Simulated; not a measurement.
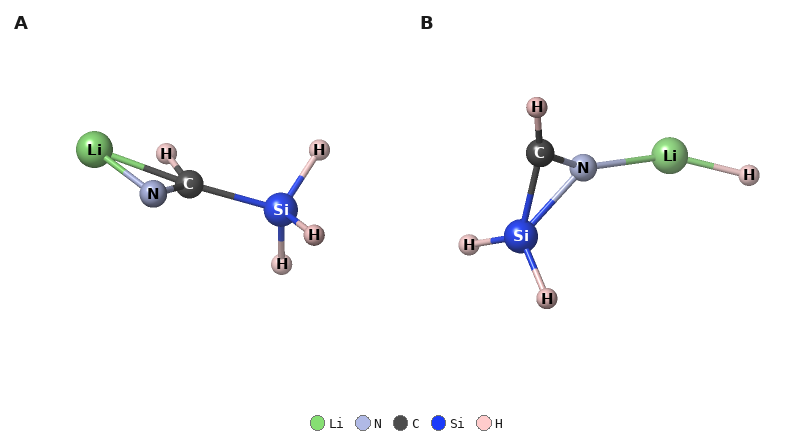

2 stationary structures of one formula. Geometries: PBE-D4/def2-SVP. Electronic energies: PBE-D4/def2-SVP, without zero-point energy. No frequency run is at hand to confirm each as a minimum. Each is one conformer, not always the lowest.

**Which structure is the most stable?**

A is lowest; B lies 30.4 kcal/mol above it (C1).

Timing: of two timed runs behind this (inputs of 8 atoms), the shorter needed 13 s of wall time and the longer 54 s, on 2 threads of Intel Xeon 6975P-C. The hosts were shared, so the times are rough. The program was a development build.
